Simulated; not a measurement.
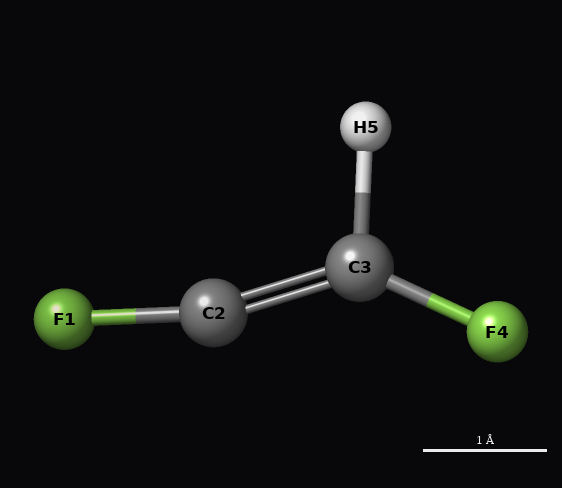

(Drawn from a calculation with the program.)

Orthographic view with a scale bar. State: charge +1, singlet. Geometry: atoms displaced at random (about 0.03 Å) from a stationary point of GFN2-xTB.

Write Cartesian coordinates in Å in the frame of the picture: x to the right, y up, z towards the viewer, origin at the mean of the atomic positions.

```xyz
5
C2HF2
F   -1.92  -0.39  -0.46
C   -0.71  -0.34  -0.15
C    0.49   0.03   0.13
F    1.61  -0.49   0.40
H    0.53   1.18   0.08
```

Timing: the CCSD(T)/def2-TZVPP run behind this (5 atoms in its input) took 56 s (wall time) on 4 threads (processor not recorded). The program was a development build.
